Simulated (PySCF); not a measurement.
## C$_{2}$H$_{10}$OSSi$_{2}$: geometry relaxation

- system: C$_{2}$H$_{10}$OSSi$_{2}$
- method: PBE0-D3(BJ)/def2-SVP geometry optimisation, gas phase (PySCF 2.14.0)

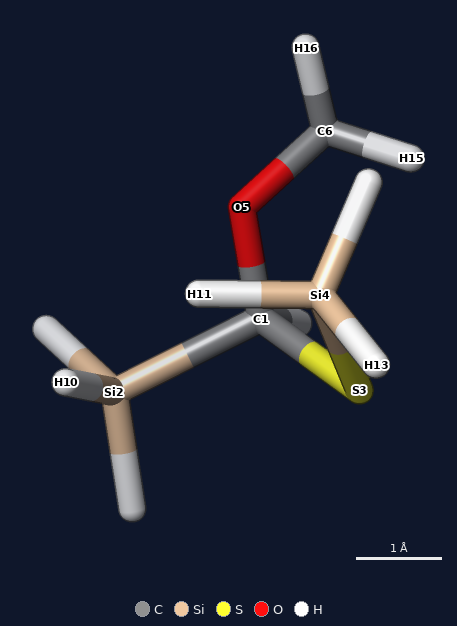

Figure 1. The structure as given in the input (stick view, seen at a tilt; atoms are numbered from 1 in the order of the input). Bond lengths as drawn: C–H 1.07 to 1.11 Å, C–O 1.40 to 1.41 Å, C–S 1.86 Å, C–Si 1.94 Å, H–Si 1.45 to 1.50 Å and S–Si 2.13 Å.

**Input**
```
{"job": {"xc": "PBE0", "basis": "def2-SVP", "d3": "d3bj", "grid": 2, "kind": "geom", "shake": 0.01}, "charge": 0, "multiplicity": 1}
C      0.446627    -0.486834    -0.670077
Si    -0.183370     0.392635    -2.276913
S     -0.870181    -1.593956     0.023902
Si    -1.820239    -0.154823     1.265876
O      0.762074     0.530087     0.231499
C      1.698138     0.148111     1.215827
H      1.292074    -1.115702    -0.881121
H     -0.529330    -0.649279    -3.223575
H      0.949590     1.202774    -2.727936
H     -1.319605     1.249581    -1.946244
H     -2.121726     1.037247     0.495193
H     -1.038675     0.132600     2.454701
H     -3.091875    -0.867053     1.621412
H      2.651205    -0.084332     0.761709
H      1.350177    -0.748904     1.768075
H      1.813663     0.996532     1.909817
```

The first line tells a small driver script what to run in PySCF; the rest is the geometry in Å.

Run on 1 CPU thread, shared host.

Run as:
```bash
OMP_NUM_THREADS=1 python <driver script> task.json out
```

**The program's output**
```
step   0  E = -1133.63714046  max force = 0.026267
step   1  E = -1133.64299955  max force = 0.004049
step   2  E = -1133.64319382  max force = 0.000932
step   3  E = -1133.64322322  max force = 0.000378
step   4  E = -1133.64323143  max force = 0.000411
optimisation converged
```

**Trajectory as extended XYZ (Å, eV, eV/Å), 5 frames, from step=0 to step=4**
```
16
Properties=species:S:1:pos:R:3:forces:R:3 step=0 energy=-30847.83784
C     0.4466   -0.4868   -0.6701   -1.3507   1.1808  -0.1170
Si   -0.1834    0.3926   -2.2769    0.5684  -0.4355   1.1763
S    -0.8702   -1.5940    0.0239    0.2227  -0.5841  -0.2884
Si   -1.8202   -0.1548    1.2659   -0.5417  -0.7207  -0.2734
O     0.7621    0.5301    0.2315    0.3959  -0.0336   0.1480
C     1.6981    0.1481    1.2158   -0.7881   0.1307   0.3788
H     1.2921   -1.1157   -0.8811    0.8332  -0.6767  -0.2166
H    -0.5293   -0.6493   -3.2236   -0.2279  -0.4864  -0.6556
H     0.9496    1.2028   -2.7279    0.3713   0.3568  -0.3827
H    -1.3196    1.2496   -1.9462   -0.4517   0.2776   0.0810
H    -2.1217    1.0373    0.4952   -0.2010   0.7194  -0.2574
H    -1.0387    0.1326    2.4547    0.3239   0.2365   0.6904
H    -3.0919   -0.8670    1.6214    0.1021   0.1266   0.1125
H     2.6512   -0.0843    0.7617    0.7616  -0.1135  -0.3161
H     1.3502   -0.7489    1.7681   -0.0036   0.1693  -0.0091
H     1.8137    0.9965    1.9098   -0.0144  -0.1474  -0.0706
16
Properties=species:S:1:pos:R:3:forces:R:3 step=1 energy=-30847.99727
C     0.4721   -0.4240   -0.6523    0.2082  -0.1557   0.0858
Si   -0.1178    0.4386   -2.2410   -0.0944   0.0917  -0.0775
S    -0.8653   -1.5604   -0.0030    0.0575   0.0175  -0.0636
Si   -1.9380   -0.1527    1.2161    0.1080   0.1517   0.0602
O     0.8878    0.5207    0.2757   -0.1317  -0.0074  -0.0216
C     1.7066    0.0166    1.3013    0.1628   0.0451  -0.0978
H     1.3002   -1.1223   -0.9036   -0.1203   0.0222  -0.0030
H    -0.4845   -0.5961   -3.2509   -0.0020  -0.0468   0.0453
H     0.9848    1.2767   -2.8066   -0.0071   0.0158   0.0585
H    -1.3027    1.2885   -1.9290    0.0293   0.0078  -0.0237
H    -2.2643    1.1052    0.4855   -0.0387  -0.0355  -0.0384
H    -1.1829    0.2068    2.4538    0.0041  -0.0349   0.0022
H    -3.1786   -0.8729    1.6096   -0.0611  -0.0435  -0.0157
H     2.6878   -0.2985    0.8959   -0.0529  -0.0115   0.0454
H     1.2387   -0.8429    1.8094   -0.0607  -0.0197   0.0126
H     1.8637    0.8289    2.0218   -0.0009   0.0033   0.0313
16
Properties=species:S:1:pos:R:3:forces:R:3 step=2 energy=-30848.00256
C     0.4809   -0.4269   -0.6531    0.0479  -0.0428  -0.0036
Si   -0.1294    0.4440   -2.2332   -0.0177   0.0094  -0.0351
S    -0.8497   -1.5632   -0.0032    0.0006  -0.0061  -0.0089
Si   -1.9236   -0.1463    1.2060    0.0010   0.0420   0.0433
O     0.8930    0.5194    0.2736   -0.0018   0.0094  -0.0031
C     1.7061    0.0151    1.3041    0.0158  -0.0020   0.0107
H     1.3022   -1.1250   -0.9137   -0.0164   0.0159  -0.0075
H    -0.4965   -0.6006   -3.2328    0.0000  -0.0131   0.0149
H     0.9691    1.2893   -2.7932   -0.0038   0.0179   0.0174
H    -1.3131    1.2913   -1.9160    0.0111   0.0040  -0.0093
H    -2.2653    1.0956    0.4557   -0.0157  -0.0186  -0.0087
H    -1.1715    0.2218    2.4426   -0.0034  -0.0161  -0.0063
H    -3.1635   -0.8772    1.5974   -0.0021   0.0039  -0.0089
H     2.6820   -0.3238    0.9102   -0.0190  -0.0034  -0.0059
H     1.2153   -0.8308    1.8165    0.0049  -0.0007   0.0149
H     1.8719    0.8293    2.0216   -0.0015   0.0002  -0.0041
16
Properties=species:S:1:pos:R:3:forces:R:3 step=3 energy=-30848.00336
C     0.4838   -0.4269   -0.6538   -0.0150   0.0195  -0.0061
Si   -0.1299    0.4472   -2.2329    0.0109  -0.0177   0.0008
S    -0.8480   -1.5611   -0.0022    0.0024   0.0021   0.0038
Si   -1.9275   -0.1460    1.2071   -0.0066  -0.0059   0.0044
O     0.8990    0.5192    0.2720    0.0033  -0.0066   0.0100
C     1.7105    0.0145    1.3042   -0.0132  -0.0023   0.0068
H     1.3024   -1.1252   -0.9185    0.0092  -0.0056  -0.0043
H    -0.4953   -0.6025   -3.2278    0.0016   0.0011   0.0000
H     0.9680    1.2965   -2.7879   -0.0030   0.0083   0.0020
H    -1.3129    1.2952   -1.9181   -0.0037   0.0027   0.0000
H    -2.2804    1.0892    0.4518   -0.0023   0.0001  -0.0010
H    -1.1781    0.2233    2.4442    0.0016  -0.0009  -0.0032
H    -3.1647   -0.8839    1.5952    0.0044   0.0049  -0.0016
H     2.6786   -0.3414    0.9077    0.0040  -0.0074  -0.0036
H     1.2122   -0.8198    1.8292    0.0040   0.0060  -0.0009
H     1.8902    0.8338    2.0124    0.0024   0.0018  -0.0073
16
Properties=species:S:1:pos:R:3:forces:R:3 step=4 energy=-30848.00358
C     0.4852   -0.4255   -0.6539   -0.0143   0.0211  -0.0012
Si   -0.1302    0.4489   -2.2322    0.0089  -0.0095   0.0066
S    -0.8452   -1.5607   -0.0012    0.0001   0.0015   0.0031
Si   -1.9285   -0.1464    1.2062   -0.0049  -0.0121  -0.0078
O     0.9017    0.5195    0.2722    0.0037  -0.0078   0.0075
C     1.7111    0.0128    1.3050   -0.0102   0.0044   0.0018
H     1.3039   -1.1231   -0.9205    0.0057  -0.0081  -0.0029
H    -0.4914   -0.6018   -3.2274    0.0026   0.0035  -0.0038
H     0.9647    1.3044   -2.7838   -0.0019   0.0017  -0.0019
H    -1.3158    1.2936   -1.9179   -0.0046  -0.0015   0.0004
H    -2.2888    1.0843    0.4471    0.0024   0.0040   0.0024
H    -1.1782    0.2278    2.4409    0.0012   0.0035  -0.0001
H    -3.1624   -0.8878    1.5970    0.0014   0.0007   0.0018
H     2.6734   -0.3575    0.9073    0.0040  -0.0049  -0.0012
H     1.2057   -0.8118    1.8381    0.0014   0.0021  -0.0014
H     1.9028    0.8355    2.0059    0.0046   0.0015  -0.0033
```

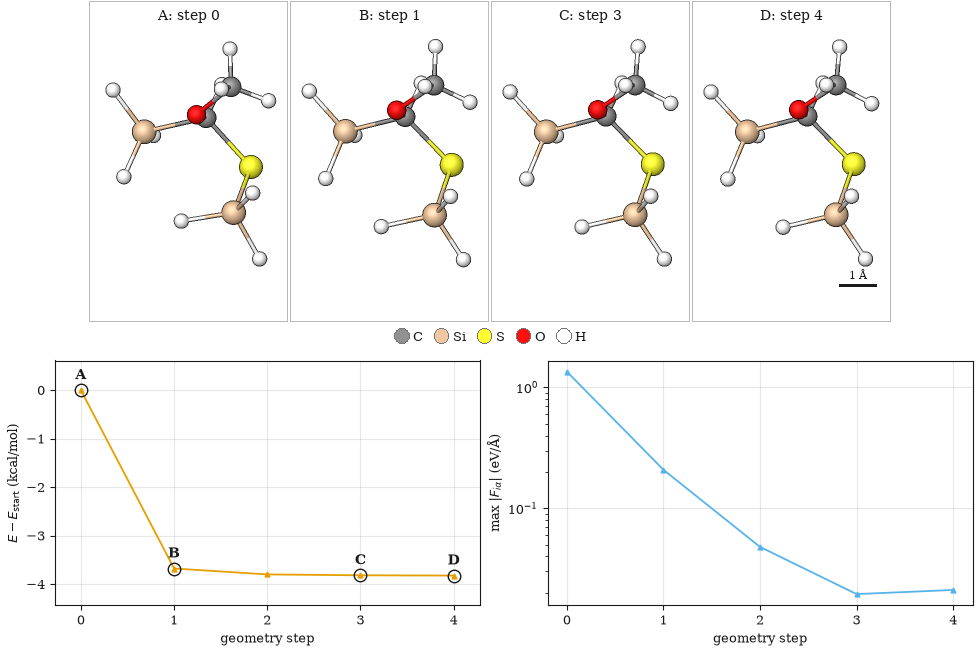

Figure 2. Frames of the relaxation (ball-and-stick view, seen at a tilt) above the curves, on which the letters mark them (steps are counted from 0).

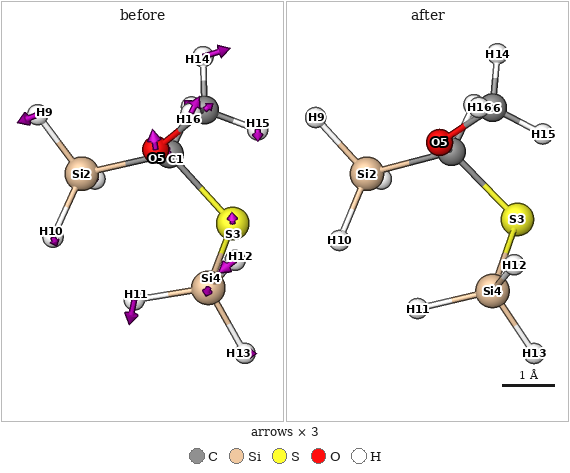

Figure 3. Before (left) and after (right) the relaxation, at one scale (ball-and-stick view, seen at a tilt). The pink arrows give the displacements, magnified 3 times. The largest move after the best rigid fit is that of H14, 0.19 Å. Largest moves by element: H 0.19 Å, O 0.14 Å, C 0.09 Å, S 0.09 Å, Si 0.07 Å. Distances before and after: Si2–H8 1.450 → 1.492 Å, C1–H7 1.075 → 1.108 Å, C1–Si2 1.937 → 1.906 Å, Si2–H10 1.461 → 1.489 Å. Among the angles that change: C1–Si2–H9 104.8° → 109.4°, Si2–C1–O5 106.2° → 109.7°, S3–C1–H7 106.4° → 103.2°. After 4 geometry steps the energy has fallen by 3.82 kcal/mol. Largest force component: 1.4 eV/Å at the start, 0.021 eV/Å at the end. (Atoms are counted from 1 in the order of the input.)

**Summary**

| quantity | value |
| --- | --- |
| outcome | converged |
| total energy | −1133.643231 hartree |
| dipole moment | 1.57 D |
| point group | C1 |
| wall time | 85 s |
| peak memory | 0.75 GiB |

Hardware: one thread of Arm Neoverse V1. The machine was shared with other jobs.
